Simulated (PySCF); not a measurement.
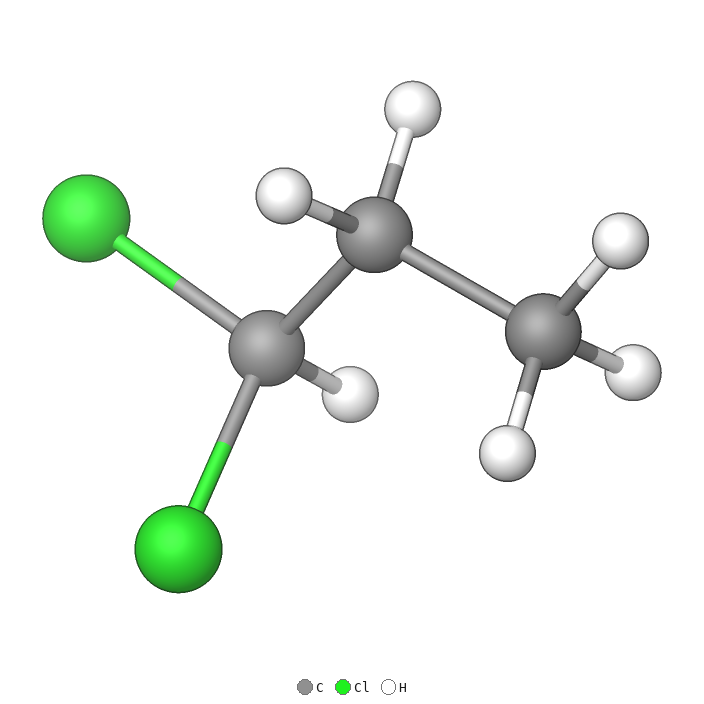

The picture shows a molecular structure as a ball-and-stick model.

The geometry was computed by an optimisation with PBE0-D3(BJ)/def2-TZVP. No frequency run is at hand to confirm it as a minimum.

What does the picture show?

Formula C3H6Cl2. Its SMILES string is `CCC(Cl)Cl`. It has no ring. Among its groups: C–Cl bond. This geometry has C1 symmetry. Coordination: 3 C tetrahedral.

The parts below concern this one geometry. Atoms keep their numbers from picture to picture.

### NMR shielding

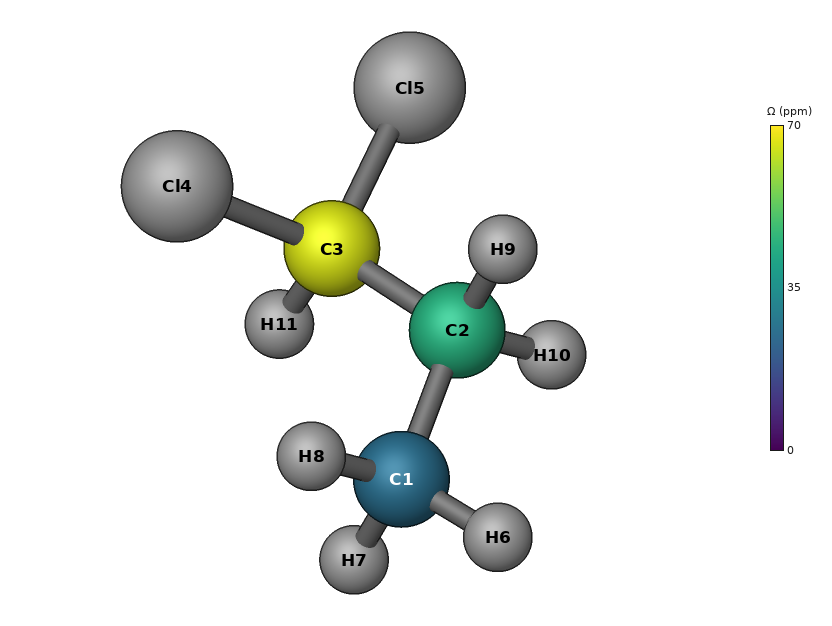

The C atoms are coloured by the span of their shielding tensor. No frequency run is at hand to confirm it as a minimum. Level of theory: GIAO PBE0/pcSseg-2 NMR shielding, non-relativistic, gas phase (PySCF 2.14.0). Principal shieldings σ11 ≤ σ22 ≤ σ33, span Ω = σ33 − σ11, skew κ = 3(σiso − σ22)/Ω.

**Which C atom has the most anisotropic shielding?**

C3, with a span of 66 ppm.

Give the shielding tensors of the C atoms.

| atom | σ11 | σ22 | σ33 | σiso | Ω | κ |
| --- | --- | --- | --- | --- | --- | --- |
| C1 | 161.6 | 167.1 | 187.1 | 172.0 | 25.6 | 0.56 |
| C2 | 122.7 | 140.2 | 167.1 | 143.3 | 44.4 | 0.21 |
| C3 | 54.5 | 114.1 | 120.4 | 96.3 | 65.9 | −0.81 |

Shieldings and span in ppm.

### Electronic properties

No frequency run is at hand to confirm it as a minimum. Method: PBE0/aug-cc-pVTZ, gas phase (PySCF 2.14.0). Excitations: vertical, linear response.

What does the calculation give?

- dipole moment: 2.25 D
- HOMO energy (Kohn–Sham orbital): −8.61 eV
- LUMO energy (Kohn–Sham orbital): −0.25 eV
- HOMO–LUMO gap: 8.36 eV
- mean static polarisability: 67.3 bohr³
- lowest vertical singlet excitation: 6.88 eV
- its oscillator strength: 0.000
- brightest of the 10 lowest singlets: 7.57 eV
- its oscillator strength: 0.02

### Quadrupole coupling

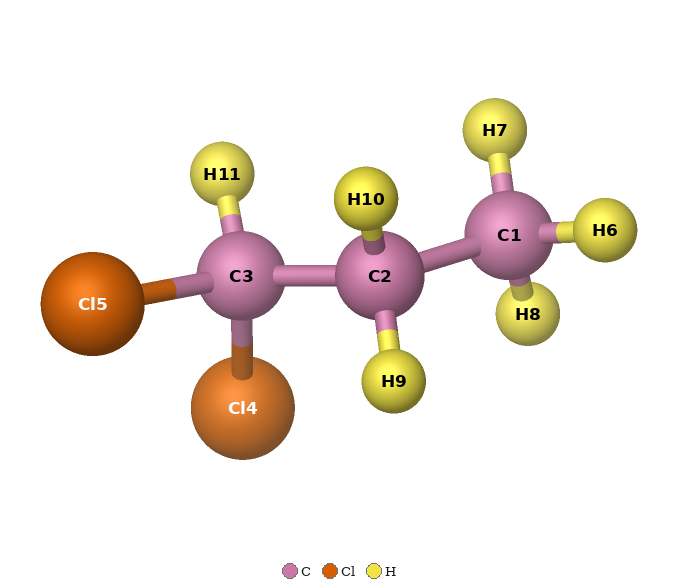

No frequency run is at hand to confirm it as a minimum. Electric field gradients from the ground-state density, PBE0/pcSseg-2 (PySCF 2.14.0), non-relativistic apart from any core potentials.

Give the largest field-gradient component, the quadrupole coupling constant and the asymmetry for 35Cl at Cl4 (Q = −81.7 mb), 35Cl at Cl5 (Q = −81.7 mb).

```json
{"atom": "Cl4", "V_zz (a.u.)": "3.870", "e²qQ/h (MHz)": "−74.3", "η": "0.03"}
{"atom": "Cl5", "V_zz (a.u.)": "3.897", "e²qQ/h (MHz)": "−74.8", "η": "0.03"}
```

Wall time of the runs with 11 atoms in the input: PBE0/pcSseg-2 NMR shielding, 18 s; TDDFT PBE0/aug-cc-pVTZ, 37 s; PBE0-D3(BJ)/def2-TZVP geometry optimisation, 64 s. They ran on one thread of AMD EPYC 9R45. The times give a sense of scale, and aren't a controlled comparison. The hosts were shared with other jobs.
